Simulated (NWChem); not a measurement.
# the pair CH3Br···C2H3N: a chain of runs

We compute the energy (singlet C3H6BrN, M06-2X/cc-pVDZ), then a single-point energy (singlet CH3Br, M06-2X/cc-pVDZ), then the energy (singlet C2H3N, M06-2X/cc-pVDZ), then the energy (singlet CH3Br, M06-2X/cc-pVDZ), then a single-point energy (singlet C2H3N, M06-2X/cc-pVDZ) of C3H6BrN and its partners. 

The results are computed with NWChem 7.3.0.

## 1. Starting point

The species is C3H6BrN (11 atoms), meant as a singlet with charge 0. The two molecules were placed rigidly side by side, at 1 times their contact distance; the pair isn't optimised.

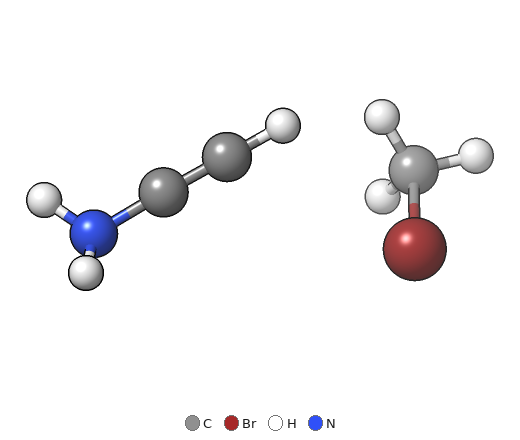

Viewed from a chosen angle; carbon grey, bromine red, hydrogen white, nitrogen blue.

## 2. The energy at M06-2X/cc-pVDZ (run 1)

Input file geom.nw:

```
start geom
title "C3H6BrN"
memory total 2200 mb

geometry units angstrom noautosym nocenter noautoz
  C     -0.106300     0.123600     0.088400
  Br     1.001100    -1.164400    -0.833200
  H      0.516500     0.973700     0.351300
  H     -0.506300    -0.354100     0.978000
  H     -0.905000     0.421200    -0.584500
  C      3.598130     0.179220     1.236440
  C      4.216320    -0.467930     2.038610
  N      4.850720    -1.222950     2.951230
  H      3.055590     0.753530     0.525930
  H      5.526630    -1.869870     2.573720
  H      5.209990    -0.717560     3.747120
end

basis spherical bse
  * library cc-pVDZ
end

dft
  xc m06-2x
  grid fine
  convergence energy 1e-08
  iterations 100
  mulliken
  print low
end

task dft
```

Launch:

```
$ nwchem geom.nw > geom.out
```

The log of the run:

```text
[...]
 d= 0,ls=0.0,diis     1  -2746.6364504415 -3.01D+03  6.61D-03  4.35D-01     7.5
[...]
 d= 0,ls=0.0,diis    10  -2746.6937799053 -2.07D-09  6.39D-07  6.10D-09    53.8
         Total DFT energy =    -2746.693779905273
      One electron energy =    -4338.396713288755
           Coulomb energy =     1444.866080540223
    Exchange-Corr. energy =     -116.686897394907
 Nuclear repulsion energy =      263.523750238166
[...]
      Total Density - Mulliken Population Analysis
     ---------------------------------------------
    Atom       Charge   Shell Charges
 -----------   ------   -------------------------------------------------------
    1 C    6     6.15   2.01  0.66  0.48  2.03  0.92  0.04
    2 Br  35    35.12   2.00  2.00  2.02  1.02  0.91  6.00  6.00  2.64  2.48  9.97  0.08
    3 H    1     0.91   0.74  0.14  0.03
    4 H    1     0.90   0.74  0.13  0.03
    5 H    1     0.91   0.74  0.14  0.03
    6 C    6     6.06   2.01  0.64  0.57  2.04  0.77  0.03
    7 C    6     5.98   2.01  0.66  0.47  2.04  0.71  0.09
    8 N    7     7.21   2.01  0.73  0.62  2.47  1.35  0.03
    9 H    1     1.01   0.74  0.24  0.03
   10 H    1     0.87   0.71  0.10  0.06
[...]
```

Wall time 55 s (1 thread of Intel Xeon 6975P-C (Granite Rapids), shared host); peak memory 0.12 GiB.

## 3. CH3Br: the energy at M06-2X/cc-pVDZ (run 2)

Input file run.nw:

```
start run
memory 2200 mb
charge 0
geometry units au noautosym nocenter noautoz
C  -0.20087789  0.23357015  0.16705179
Br  1.89180482 -2.20039710 -1.57451981
H   0.97604354  1.84002633  0.66386079
H  -0.95676834 -0.66915202  1.84815215
H  -1.71020214  0.79595264 -1.10454492
end
basis spherical bse
* library cc-pVDZ
end
dft
xc m06-2x
grid fine
convergence energy 1e-08
iterations 100
mulliken
print low
end
task dft
```

Launch:

```
$ nwchem run.nw > run.out
```

The log of the run:

```text
[...]
 d= 0,ls=0.0,diis     1  -2614.0364402585 -2.70D+03  7.60D-03  1.75D-01     4.1
[...]
 d= 0,ls=0.0,diis     7  -2614.0568228065 -2.12D-09  2.92D-07  1.04D-10    17.8
         Total DFT energy =    -2614.056822806517
      One electron energy =    -3813.278775656949
           Coulomb energy =     1207.652753403391
    Exchange-Corr. energy =      -97.890543771893
 Nuclear repulsion energy =       89.459743218934
[...]
      Total Density - Mulliken Population Analysis
     ---------------------------------------------
    Atom       Charge   Shell Charges
 -----------   ------   -------------------------------------------------------
    1 C    6     6.15   2.01  0.66  0.49  2.04  0.92  0.04
    2 Br  35    35.13   2.00  2.00  2.02  1.02  0.91  6.00  6.00  2.64  2.49  9.97  0.07
    3 H    1     0.90   0.74  0.14  0.03
    4 H    1     0.90   0.74  0.14  0.03
    5 H    1     0.90   0.74  0.14  0.03
[...]
```

Run time: 19 s. Hardware: 1 thread of Intel Xeon 6975P-C (Granite Rapids), shared host; peak memory 0.11 GiB.

## 4. C2H3N: the energy at M06-2X/cc-pVDZ (run 3)

Input file mol.nw:

```
start mol
title "C2H3N"
memory total 2200 mb

geometry units angstroms noautosym nocenter noautoz
  C      3.598130     0.179220     1.236440
  C      4.216320    -0.467930     2.038610
  N      4.850720    -1.222950     2.951230
  H      3.055590     0.753530     0.525930
  H      5.526630    -1.869870     2.573720
  H      5.209990    -0.717560     3.747120
end

basis spherical bse
  C library cc-pVDZ
  N library cc-pVDZ
  H library cc-pVDZ
end

dft
  xc m06-2x
  grid fine
  convergence energy 1e-08
  maxiter 100
  mulliken
  noprint "final vectors analysis"
end

task dft energy
```

Launch:

```
$ nwchem mol.nw > mol.out
```

The log of the run:

```text
[...]
          Wavefunction type:  closed shell.
          No. of atoms     :     6
          No. of electrons :    22
[...]
          Charge           :     0
          Spin multiplicity:     1
[...]
          AO basis - number of functions:    57
[...]
              XC Information
              --------------
                       M06-2X Method XC Functional
                     Hartree-Fock (Exact) Exchange  0.540
                        M06-2X Exchange Functional  1.000
                      M06-2X Correlation Potential  1.000
[...]
 d= 0,ls=0.0,diis     1   -132.6000929606 -1.92D+02  1.02D-02  2.55D-01     0.7
[...]
 d= 0,ls=0.0,diis    10   -132.6364580082 -1.07D-09  9.61D-07  5.06D-09     6.1
         Total DFT energy =     -132.636458008171
      One electron energy =     -296.078978637807
           Coulomb energy =      122.553620768433
    Exchange-Corr. energy =      -18.794510222797
 Nuclear repulsion energy =       59.683410084000
[...]
      Total Density - Mulliken Population Analysis
     ---------------------------------------------
    Atom       Charge   Shell Charges
 -----------   ------   -------------------------------------------------------
    1 C    6     6.08   2.01  0.64  0.59  2.05  0.77  0.03
    2 C    6     5.96   2.01  0.67  0.46  2.04  0.70  0.09
    3 N    7     7.21   2.01  0.73  0.62  2.47  1.35  0.03
    4 H    1     1.00   0.74  0.23  0.03
    5 H    1     0.87   0.71  0.10  0.06
    6 H    1     0.87   0.71  0.10  0.06
[...]
```

Wall time 6.9 s (1 thread of Intel Xeon 6975P-C (Granite Rapids), shared host); peak memory 0.11 GiB.

## 5. CH3Br among ghost functions: a single-point energy at M06-2X/cc-pVDZ (with ghost functions) (run 4)

Input file ch3br.nw:

```
start ch3br
memory 2200 mb
geometry units atomic noautosym nocenter noautoz
  C     -0.20087789     0.23357015     0.16705179
  Br     1.89180482    -2.20039710    -1.57451981
  H      0.97604354     1.84002633     0.66386079
  H     -0.95676834    -0.66915202     1.84815215
  H     -1.71020214     0.79595264    -1.10454492
  bqC      6.799480     0.338677     2.336533
  bqC      7.967690    -0.884260     3.852415
  bqN      9.166532    -2.311041     5.577016
  bqH      5.774228     1.423965     0.993864
  bqH     10.443817    -3.533542     4.863626
  bqH      9.845454    -1.355992     7.081031
end
basis "ao basis" spherical bse
  C library cc-pVDZ
  Br library cc-pVDZ
  H library cc-pVDZ
  bqC library C cc-pVDZ
  bqN library N cc-pVDZ
  bqH library H cc-pVDZ
end
dft
  xc m06-2x
  grid fine
  convergence energy 1e-08
  maxiter 100
  mulliken
  print low
end
task dft energy
```

Launch:

```
$ nwchem ch3br.nw > ch3br.out
```

The log of the run:

```text
[...]
 d= 0,ls=0.0,diis     1  -2614.0369094487 -2.70D+03  3.85D-03  1.76D-01     7.7
[...]
 d= 0,ls=0.0,diis     7  -2614.0572954621 -2.14D-09  1.73D-07  1.50D-10    40.0
         Total DFT energy =    -2614.057295462066
      One electron energy =    -3813.237692375631
           Coulomb energy =     1207.609305691025
    Exchange-Corr. energy =      -97.888651996394
 Nuclear repulsion energy =       89.459743218934
[...]
      Total Density - Mulliken Population Analysis
     ---------------------------------------------
    Atom       Charge   Shell Charges
 -----------   ------   -------------------------------------------------------
    1 C    6     6.15   2.01  0.66  0.49  2.04  0.92  0.04
    2 Br  35    35.13   2.00  2.00  2.02  1.02  0.91  6.00  6.00  2.64  2.48  9.97  0.07
    3 H    1     0.90   0.74  0.13  0.03
    4 H    1     0.90   0.74  0.14  0.03
    5 H    1     0.90   0.74  0.14  0.03
    6 X    0    -0.00  -0.00 -0.00  0.00  0.00 -0.01  0.00
    7 X    0    -0.00  -0.00 -0.00 -0.00 -0.00 -0.00 -0.00
    8 X    0    -0.00   0.00  0.00 -0.00  0.00 -0.00 -0.00
    9 X    0     0.01   0.00  0.01 -0.00
   10 X    0    -0.00   0.00 -0.00 -0.00
[...]
```

Wall time 41 s (1 thread of Intel Xeon 6975P-C (Granite Rapids), shared host); peak memory 0.12 GiB.

## 6. C2H3N among ghost functions: the energy at M06-2X/cc-pVDZ (with ghost functions) (run 5)

Input file calc.nw:

```
start calc
memory total 2200 mb
charge 0

geometry units angstrom noautosym nocenter noautoz
  C      3.598130     0.179220     1.236440
  C      4.216320    -0.467930     2.038610
  N      4.850720    -1.222950     2.951230
  H      3.055590     0.753530     0.525930
  H      5.526630    -1.869870     2.573720
  H      5.209990    -0.717560     3.747120
  bqC     -0.106300     0.123600     0.088400
  bqBr     1.001100    -1.164400    -0.833200
  bqH      0.516500     0.973700     0.351300
  bqH     -0.506300    -0.354100     0.978000
  bqH     -0.905000     0.421200    -0.584500
end

basis "ao basis" spherical bse
  C library cc-pVDZ
  N library cc-pVDZ
  H library cc-pVDZ
  bqC library C cc-pVDZ
  bqBr library Br cc-pVDZ
  bqH library H cc-pVDZ
end

dft
  xc m06-2x
  grid fine
  convergence energy 1e-08
  maxiter 100
  mulliken
  noprint "final vectors analysis"
end

task dft energy
```

Launch:

```
$ nwchem calc.nw > calc.out
```

The log of the run:

```text
[...]
          Wavefunction type:  closed shell.
          No. of atoms     :    11
          No. of electrons :    22
[...]
          Charge           :     0
          Spin multiplicity:     1
[...]
          AO basis - number of functions:   113
[...]
              XC Information
              --------------
                       M06-2X Method XC Functional
                     Hartree-Fock (Exact) Exchange  0.540
                        M06-2X Exchange Functional  1.000
                      M06-2X Correlation Potential  1.000
[...]
 d= 0,ls=0.0,diis     1   -132.6005088667 -1.92D+02  5.18D-03  2.55D-01     5.3
[...]
 d= 0,ls=0.0,diis    10   -132.6368311249 -1.05D-09  4.96D-07  5.07D-09    49.3
         Total DFT energy =     -132.636831124910
      One electron energy =     -296.064621072716
           Coulomb energy =      122.537384882585
    Exchange-Corr. energy =      -18.793005018779
 Nuclear repulsion energy =       59.683410084000
[...]
      Total Density - Mulliken Population Analysis
     ---------------------------------------------
    Atom       Charge   Shell Charges
 -----------   ------   -------------------------------------------------------
    1 C    6     6.07   2.01  0.64  0.58  2.05  0.76  0.03
    2 C    6     5.98   2.01  0.67  0.47  2.04  0.70  0.09
    3 N    7     7.21   2.01  0.73  0.62  2.47  1.35  0.03
    4 H    1     1.00   0.74  0.23  0.03
    5 H    1     0.87   0.71  0.10  0.06
    6 H    1     0.87   0.71  0.10  0.06
    7 X    0    -0.00   0.00  0.00 -0.00 -0.00  0.00 -0.00
    8 X    0     0.00  -0.00 -0.00 -0.00 -0.00  0.00 -0.00 -0.00 -0.00  0.00 -0.00  0.00
    9 X    0     0.00  -0.00  0.00 -0.00
   10 X    0     0.00  -0.00  0.00 -0.00
[...]
```

Wall time 50 s (1 thread of Intel Xeon 6975P-C (Granite Rapids), shared host); peak memory 0.12 GiB.

## 7. What came out

| quantity | value |
| --- | --- |
| run 1, M06-2X/cc-pVDZ: total energy | -2746.69378 Eh |
| CH3Br: total energy | -2614.05682 Eh |
| C2H3N: total energy | -132.63646 Eh |
| C2H3N: dipole moment | 1.88 D |
| CH3Br among ghost functions: total energy | -2614.05730 Eh |
| C2H3N among ghost functions: total energy | -132.63683 Eh |
| C2H3N among ghost functions: dipole moment | 1.93 D |
| interaction energy of the rigid parts CH3Br and C2H3N (parts in their own basis; closest atoms 2.55 Å apart) | -0.014 eV |
| interaction energy of the rigid parts CH3Br and C2H3N (parts in the whole basis, counterpoise; closest atoms 2.55 Å apart) | 0.009 eV |

In words: The interaction energy of the rigid parts CH3Br and C2H3N (parts in their own basis; closest atoms 2.55 Å apart) is −0.01 eV (−1.3 kJ/mol). Without counterpoise this holds the superposition error of the basis. The interaction energy of the rigid parts CH3Br and C2H3N (parts in the whole basis, counterpoise; closest atoms 2.55 Å apart) is 0.01 eV (0.9 kJ/mol). The basis-set superposition error is 2.2 kJ/mol. It is larger than the uncorrected attraction, which is thus an artefact of the basis. Mulliken charges (C2H3N) run from -0.21 on N3 to +0.13 on H5.
